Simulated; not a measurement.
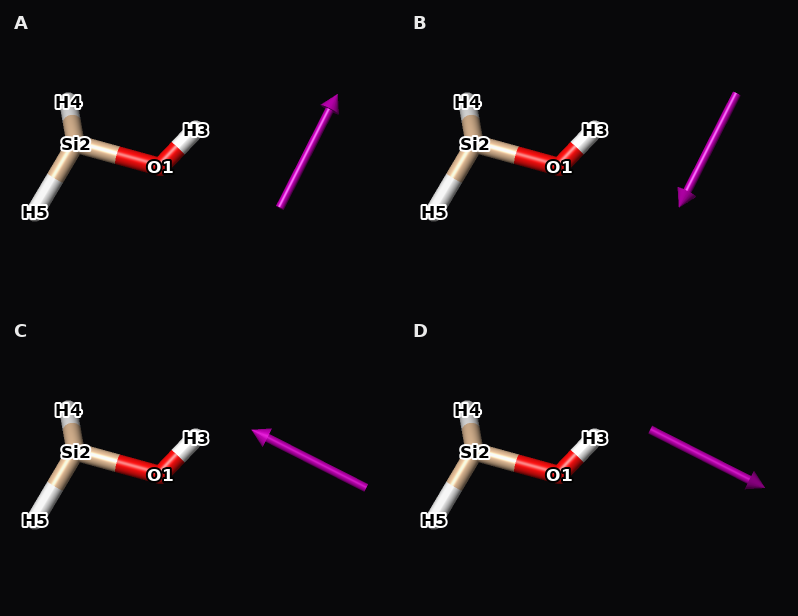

The same molecule four times, each with an arrow. Charge 0, doublet. The geometry was computed by an optimisation with PBE0-D4/def2-TZVP. No frequency run is at hand to confirm it as a minimum. Method: UKS PBE0-D4/def2-TZVP.

Which arrow points along the dipole moment, from the negative to the positive end?

A. The dipole moment is 1.37 D; it points from the side of H5 to the side of H3 (the outermost atoms at the two ends).

Run time: the PBE0-D4/def2-TZVP run behind this (5 atoms in its input) needed 14 s on 2 threads of Arm Neoverse N1. The host was shared, so the time is rough. The program was a development build.
